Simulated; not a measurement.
# Layer-resolved density of states of Ga₂Se₂ under alpha-Ga₂Se₃ ferroelectric layer

The density of states of Ga₂Se₂ under alpha-Ga₂Se₃ ferroelectric layer, projected onto the atoms of each layer (PBE-D3(BJ), 12 × 12 k-points in the plane). Symbols along the top name the layers, the dashed line is the valence edge. The brightest or darkest 1 % of values share one colour.

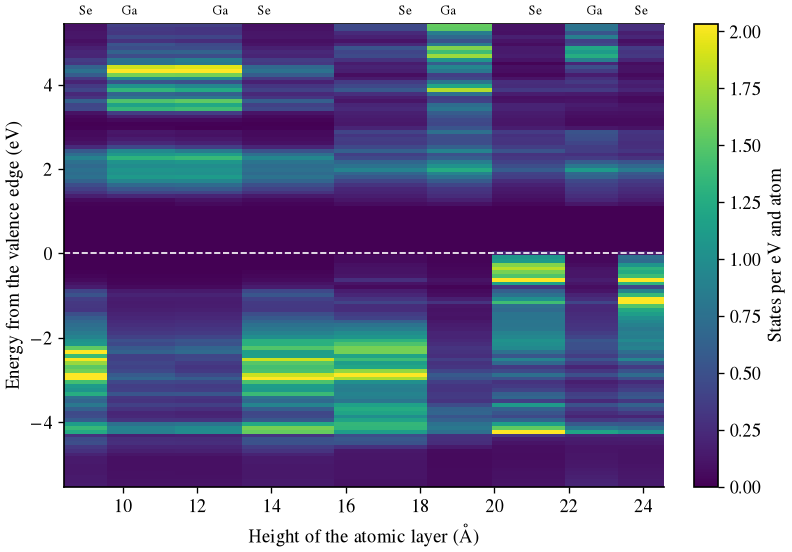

The lower sheet, Ga₂Se₂, has hardly any states from −0.9 to 1.4 eV, the upper one, alpha-Ga₂Se₃ ferroelectric layer, from 0.0 to 1.3 eV. One pair of edges nearly coincides, so the kind of alignment isn't certain. Both sheets share one cell in the plane, so at least one of them is strained.

Unless a measurement is named, the values are calculated.

Cost of the run (SCF, bands and DOS, PBE-D3(BJ), Ga4Se5, 9 atoms, k-mesh 12×12×1, cutoff 420 eV): 88 s of wall time on 4 threads of Intel Xeon at 2.50GHz (Skylake/Cascade Lake), shared host.
